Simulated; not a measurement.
**Run report: CH$_{7}$BOSi, single-point calculation**

The run: single-point calculation of CH$_{7}$BOSi. Method and program: RKS r2SCAN0/def2-TZVP.

The geometry comes from this level: PBE0-D4/def2-TZVP.

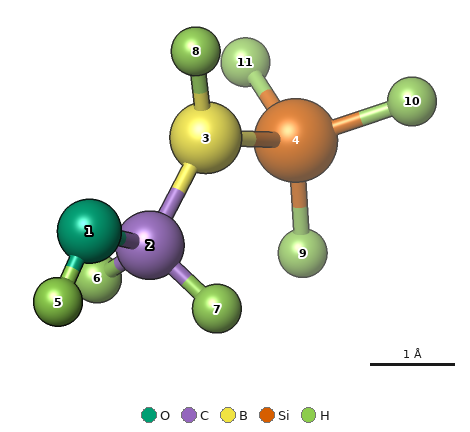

**Figure 1.** The input geometry (ball-and-stick view, seen at a tilt; atoms are numbered from 1 in the order of the input). Bond lengths as drawn: B–C 1.55 Å, B–H 1.20 Å, B–Si 2.02 Å, C–H 1.11 Å, C–O 1.41 Å, H–O 0.96 Å and H–Si 1.49 Å.

The input
```yaml
crystal:
  periodic: [true, true, true]
  atoms:
    - {symbol: O, position_ang: [-0.815837, 1.879742, -1.401239]}
    - {symbol: C, position_ang: [-0.395520, 1.119073, -0.290021]}
    - {symbol: B, position_ang: [0.013379, -0.336570, -0.618368]}
    - {symbol: Si, position_ang: [0.639563, -1.584435, 0.836878]}
    - {symbol: H, position_ang: [-1.047003, 2.762990, -1.104068]}
    - {symbol: H, position_ang: [-1.174874, 1.063286, 0.494858]}
    - {symbol: H, position_ang: [0.464190, 1.583468, 0.231091]}
    - {symbol: H, position_ang: [-0.041816, -0.734984, -1.745839]}
    - {symbol: H, position_ang: [0.674596, -0.959585, 2.190123]}
    - {symbol: H, position_ang: [2.010914, -2.079532, 0.524309]}
    - {symbol: H, position_ang: [-0.261993, -2.770552, 0.903075]}
basis:
  gaussian: {orbitals: def2-TZVP, final_grid: {core_spheres: 20, valence_spheres: 16, degree: 47}}
hamiltonian: {xc: {name: r2SCAN0}, pseudopotentials: {relativity: scalar}}
output: {forces: true}
```

Command:
```bash
dft run in.yaml --threads 2 --pin off --events-out ev --progress --plain --max-ram 4352MiB
```

What the program printed
```
Error: YAML parse error: error: line 2 column 3: crystal: missing field `lattice` (a structure is typed as `lattice` and `atoms`, a molecule's as `atoms` in Å alone, or read from a run's directory, `checkpoint`)
 --> <input>:2:3
  |
1 | crystal:
2 |   periodic: [true, true, true]
  |   ^ crystal: missing field `lattice` (a structure is typed as `lattice` and `atoms`, a molecule's as `atoms` in Å alone, or read from a run's directory, `checkpoint`)
3 |   atoms:
4 |     - {symbol: O, position_ang: [-0.815837, 1.879742, -1.401239]}
  |
```

Outcome

- outcome: refused by the program
- hardware: 2 threads of Arm Neoverse V1, 23 GiB of memory available, shared host

Diagnosis

A setting was made wrong on purpose: periodic. The program refused the input: “YAML parse error: error: line 2 column 3: crystal: missing field `lattice` (a structure is typed as `lattice` and `atoms`, a molecule's as `atoms` in Å alone, or read from a run's directory, `checkpoint`) --> <input>:2:3 | 1 | crystal: 2 | periodic: [true, true, true] | ^ crystal: missing field `lattice` (a structure …”

Time and hardware: the run behind this (11 atoms in its input) lasted 0.05 s of wall time on 2 threads of Arm Neoverse V1. The machine was shared, and the program was a development build.
